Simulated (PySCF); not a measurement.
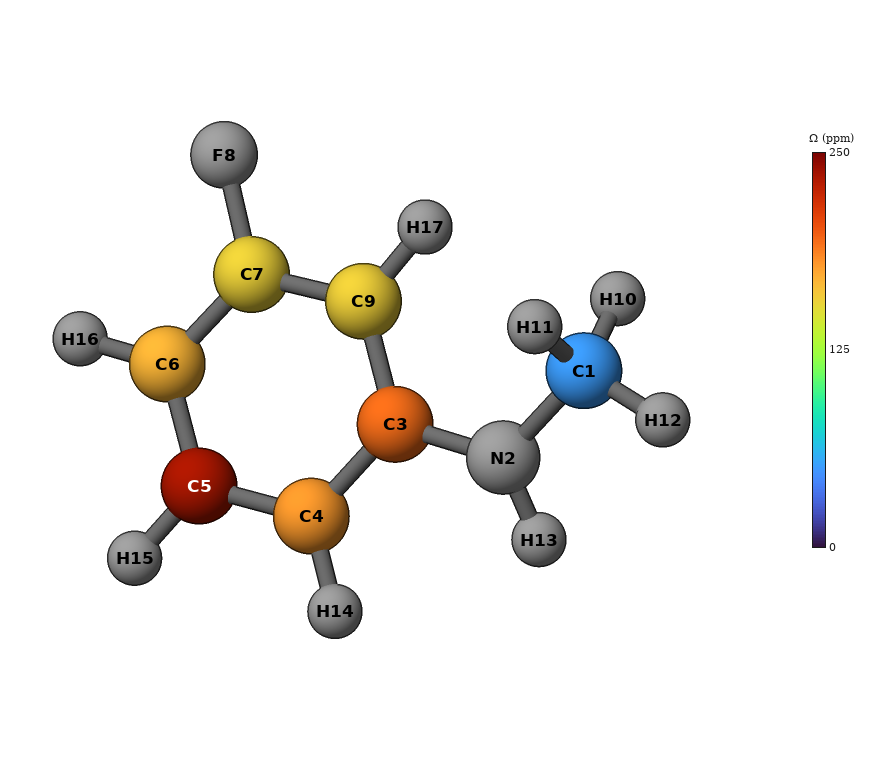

The C atoms are coloured by the span of their shielding tensor. Geometry: an image of a reaction path computed with GFN2-xTB, not a minimum. Method: GIAO PBE0/pcSseg-1 NMR shielding, non-relativistic, gas phase (PySCF 2.14.0). Principal shieldings σ11 ≤ σ22 ≤ σ33, span Ω = σ33 − σ11, skew κ = 3(σiso − σ22)/Ω.

Question. Which C atom has the most anisotropic shielding?

Answer. C5, with a span of 233 ppm.

Give the shielding tensors of the C atoms.

```
atom    σ11    σ22    σ33   σiso      Ω      κ
  C1  133.2  149.3  184.4  155.6   51.2   0.37
  C3  −49.0    1.6  144.3   32.3  193.3   0.48
  C4  −15.7   67.7  162.6   71.5  178.3   0.06
  C5  −57.9   36.4  175.2   51.2  233.1   0.19
  C6   −0.3   67.7  168.0   78.5  168.3   0.19
  C7  −75.7   31.6   80.5   12.1  156.2  −0.37
  C9   15.4   70.9  172.0   86.1  156.6   0.29
```

Shieldings and span in ppm.

The PBE0/pcSseg-1 NMR shielding run behind this (17 atoms in its input) took 25 s of wall time on one thread of Arm Neoverse V1, with a peak memory of 0.87 GiB. The host was shared with other jobs.
